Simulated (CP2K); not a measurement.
# Inner-shell spectrum of acrylamide, part 2 of 2

Aim: the absorption lines of gas-phase acrylamide (O K edge), atom by atom, and how they depend on functional, basis and the core-level correction.

CP2K 2026.2; core excitations of acrylamide by linear-response TDDFT with core-valence separation.

So far. Step 4 (GW2X correction, O K edge): Against PBEh(45%) in aug-cc-pVDZ, the leading line moves by +4.65 eV, to 531.62 eV. Step 5 (Another functional, O K edge): Against PBEh(45%) in aug-cc-pVDZ, the leading line moves by -8.24 eV, to 518.73 eV; the strength of O5's goes from 0.0304 to 0.0202. The next line of O5 over the strength cut lies 3.22 eV higher, against 4.17.

### Step 6. Another basis, O K edge

Level of this step: core excitations by linear-response TDDFT with core-valence separation, all-electron GAPW, PBEh(45%) (CP2K).

Changed: basis from aug-cc-pVDZ to pc-2.

run.inp reads:

```
&GLOBAL
  PROJECT mol
  RUN_TYPE ENERGY
  PRINT_LEVEL LOW
  PREFERRED_DIAG_LIBRARY SCALAPACK
&END GLOBAL
&FORCE_EVAL
  &DFT
    BASIS_SET_FILE_NAME EMSL_BASIS_SETS
    POTENTIAL_FILE_NAME POTENTIAL
    AUTO_BASIS RI_XAS MEDIUM
    CHARGE 0
    &MGRID
      CUTOFF 300
      REL_CUTOFF 50
      NGRIDS 5
    &END MGRID
    &QS
      METHOD GAPW
    &END QS
    &POISSON
      PERIODIC NONE
      PSOLVER WAVELET
    &END POISSON
    &SCF
      SCF_GUESS ATOMIC
      EPS_SCF 1.0E-07
      MAX_SCF 60
    &END SCF
    &XC
      &XC_FUNCTIONAL
        &HYB_GGA_XC_PBEH
          _BETA 0.45
        &END HYB_GGA_XC_PBEH
      &END XC_FUNCTIONAL
      &HF
        FRACTION 0.45
        &MEMORY
          MAX_MEMORY 3600
        &END MEMORY
      &END HF
    &END XC
    &XAS_TDP
      &DONOR_STATES
        DEFINE_EXCITED BY_INDEX
        ATOM_LIST 5
        STATE_TYPES 1s
        N_SEARCH 5
        LOCALIZE
      &END DONOR_STATES
      TAMM_DANCOFF T
      N_EXCITED 30
      GRID O 150 200
      &KERNEL
        RI_REGION 3
        &XC_FUNCTIONAL
          &HYB_GGA_XC_PBEH
            _BETA 0.45
          &END HYB_GGA_XC_PBEH
        &END XC_FUNCTIONAL
        &EXACT_EXCHANGE
          FRACTION 0.45
        &END EXACT_EXCHANGE
      &END KERNEL
    &END XAS_TDP
    &LOCALIZE
    &END LOCALIZE
  &END DFT
  &SUBSYS
    &CELL
      ABC 14 14 14
      PERIODIC NONE
    &END CELL
    &TOPOLOGY
      &CENTER_COORDINATES
      &END CENTER_COORDINATES
    &END TOPOLOGY
    &COORD
      C    -1.774975   -0.219609    0.375075
      C    -0.567916   -0.407812   -0.167141
      C     0.588799    0.462787    0.208917
      N     1.769234    0.138795   -0.419055
      O     0.509843    1.394337    1.017454
      H    -1.920454    0.579671    1.102974
      H    -2.625964   -0.845085    0.108602
      H    -0.400572   -1.202734   -0.898703
      H     1.832524   -0.601481   -1.106126
      H     2.589481    0.701132   -0.221996
    &END COORD
    &KIND C
      BASIS_SET pc-2
      POTENTIAL ALL
    &END KIND
    &KIND N
      BASIS_SET pc-2
      POTENTIAL ALL
    &END KIND
    &KIND O
      BASIS_SET pc-2
      POTENTIAL ALL
    &END KIND
    &KIND H
      BASIS_SET pc-2
      POTENTIAL ALL
    &END KIND
  &END SUBSYS
&END FORCE_EVAL
```

Started as:

```console
> OMP_NUM_THREADS=2 cp2k.psmp -i run.inp -o run.out
```

Numbers of over 12 decimals in the logs are rounded to 6 here.

The program printed:

```text
 [... SCF ...]
 Total energy:                                              -247.122973
 [...]
  # Start of calculations for donor state of type 1s for atom   5 of kind O
    The following localized MO(s) have been associated with the donor state(s)
    based on the overlap with the components of a minimal STO basis:
                                             Spin   MO index     overlap(sum)
                                                1          1          0.99913
    The next best overlap for spin 1 is 0.00000 for MO with index    1
    Mulliken population analysis retricted to the associated MO(s) yields:
                                                  Spin  MO index     charge
                                                     1         1      1.000
    Calculations done:
    First singlet XAS excitation energy (eV):                526.361420
  !===========================================================================!
  !     End of TDDFPT driven X-rays absorption spectroscopy calculations      !
  !===========================================================================!
 ENERGY| Total FORCE_EVAL ( QS ) energy [hartree]           -247.122973
```

The job ended after 74 s (2 threads of Arm Neoverse V2, shared host; peak memory 2.5 GiB).

Against PBEh(45%) in aug-cc-pVDZ, the leading line moves by -0.61 eV, to 526.36 eV; the strength of O5's goes from 0.0304 to 0.0320. The next line of O5 over the strength cut lies 4.05 eV higher, against 4.17.

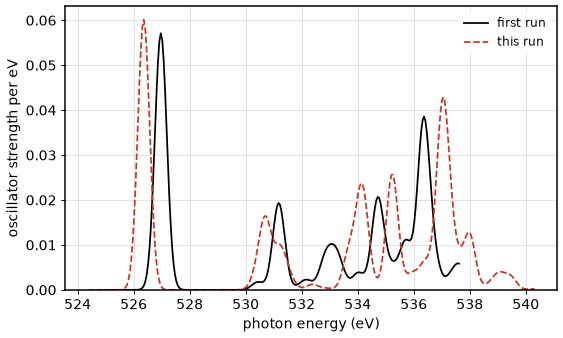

This run beside the first.

### Step 7. Full TDDFT, O K edge

Changed: the Tamm–Dancoff approximation dropped. The orbitals of the earlier run with this functional and basis are copied in, so most of the SCF is skipped.

run.inp reads:

```
&GLOBAL
  PROJECT mol
  RUN_TYPE ENERGY
  PRINT_LEVEL LOW
  PREFERRED_DIAG_LIBRARY SCALAPACK
&END GLOBAL
&FORCE_EVAL
  &DFT
    BASIS_SET_FILE_NAME EMSL_BASIS_SETS
    POTENTIAL_FILE_NAME POTENTIAL
    AUTO_BASIS RI_XAS MEDIUM
    CHARGE 0
    &MGRID
      CUTOFF 300
      REL_CUTOFF 50
      NGRIDS 5
    &END MGRID
    &QS
      METHOD GAPW
    &END QS
    &POISSON
      PERIODIC NONE
      PSOLVER WAVELET
    &END POISSON
    &SCF
      SCF_GUESS RESTART
      EPS_SCF 1.0E-07
      MAX_SCF 60
    &END SCF
    &XC
      &XC_FUNCTIONAL
        &HYB_GGA_XC_PBEH
          _BETA 0.45
        &END HYB_GGA_XC_PBEH
      &END XC_FUNCTIONAL
      &HF
        FRACTION 0.45
        &MEMORY
          MAX_MEMORY 3600
        &END MEMORY
      &END HF
    &END XC
    &XAS_TDP
      &DONOR_STATES
        DEFINE_EXCITED BY_INDEX
        ATOM_LIST 5
        STATE_TYPES 1s
        N_SEARCH 5
        LOCALIZE
      &END DONOR_STATES
      TAMM_DANCOFF F
      N_EXCITED 30
      GRID O 150 200
      &KERNEL
        RI_REGION 3
        &XC_FUNCTIONAL
          &HYB_GGA_XC_PBEH
            _BETA 0.45
          &END HYB_GGA_XC_PBEH
        &END XC_FUNCTIONAL
        &EXACT_EXCHANGE
          FRACTION 0.45
        &END EXACT_EXCHANGE
      &END KERNEL
    &END XAS_TDP
    &LOCALIZE
    &END LOCALIZE
  &END DFT
  &SUBSYS
    &CELL
      ABC 14 14 14
      PERIODIC NONE
    &END CELL
    &TOPOLOGY
      &CENTER_COORDINATES
      &END CENTER_COORDINATES
    &END TOPOLOGY
    &COORD
      C    -1.774975   -0.219609    0.375075
      C    -0.567916   -0.407812   -0.167141
      C     0.588799    0.462787    0.208917
      N     1.769234    0.138795   -0.419055
      O     0.509843    1.394337    1.017454
      H    -1.920454    0.579671    1.102974
      H    -2.625964   -0.845085    0.108602
      H    -0.400572   -1.202734   -0.898703
      H     1.832524   -0.601481   -1.106126
      H     2.589481    0.701132   -0.221996
    &END COORD
    &KIND C
      BASIS_SET aug-cc-pVDZ
      POTENTIAL ALL
    &END KIND
    &KIND N
      BASIS_SET aug-cc-pVDZ
      POTENTIAL ALL
    &END KIND
    &KIND O
      BASIS_SET aug-cc-pVDZ
      POTENTIAL ALL
    &END KIND
    &KIND H
      BASIS_SET aug-cc-pVDZ
      POTENTIAL ALL
    &END KIND
  &END SUBSYS
&END FORCE_EVAL
```

The program printed:

```text
 [... SCF ...]
 Total energy:                                              -247.061809
 [...]
  # Start of calculations for donor state of type 1s for atom   5 of kind O
    The following localized MO(s) have been associated with the donor state(s)
    based on the overlap with the components of a minimal STO basis:
                                             Spin   MO index     overlap(sum)
                                                1          1          0.99568
    The next best overlap for spin 1 is 0.00000 for MO with index    1
    Mulliken population analysis retricted to the associated MO(s) yields:
                                                  Spin  MO index     charge
                                                     1         1      0.996
    Calculations done:
    First singlet XAS excitation energy (eV):                526.971063
  !===========================================================================!
  !     End of TDDFPT driven X-rays absorption spectroscopy calculations      !
  !===========================================================================!
 ENERGY| Total FORCE_EVAL ( QS ) energy [hartree]           -247.061809
```

Elapsed: 16 s, on 2 threads; peak memory 1.8 GiB; 26 s of CPU time.

Against PBEh(45%) in aug-cc-pVDZ, the leading lines stay where they were.

### Step 8. The O K edge level by level

```
           level  exact exchange (%)  O5 (eV)
            PBE0                  25   518.73
       PBEh(45%)                  45   526.97
PBEh(45%) + GW2X                  45   531.62
```

Leading lines.

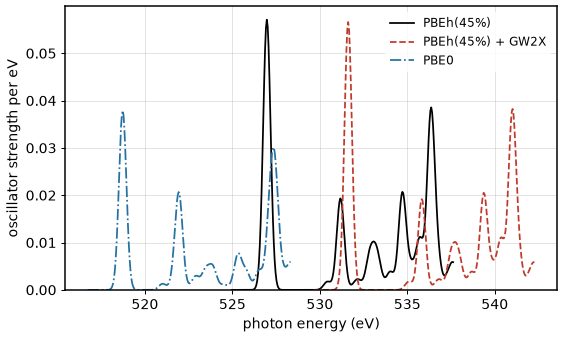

The spectrum at each level.

### Step 9. Results

```yaml
o_1s_ionisation_energy_pbeh_45_gw2x: O5 536.72 eV
o_k_edge_leading_lines_pbeh_45_gw2x: O5 531.62 eV
```

What this shows: At the O K edge the leading line of O5 moves from 518.7 eV (PBE0) to 527.0 eV (PBEh(45%)); with GW2X it lies at 531.6 eV (PBEh(45%)). Lines are vertical, at one geometry, with no vibrational structure. GW2X ionisation energies and lines can be off by 1 to 2 eV either way, and a good line position may hide errors that cancel. These values hold no scalar relativity, about 0.4 eV for O 1s. Rydberg lines, and the discretised continuum above threshold, depend on the basis and the box.

[Banner, clock and machine lines of the logs are left out without a mark of their own.]

[Logs are printed without paths, hosts, clocks, repeated set-up lines and the standing remarks that a program may print on its own settings, such as how far it seeks lower states.]

[Hosts, paths, dates, database ids (printed as entryN), source tags and the programs' standing remarks are cut or masked in the printed files.]
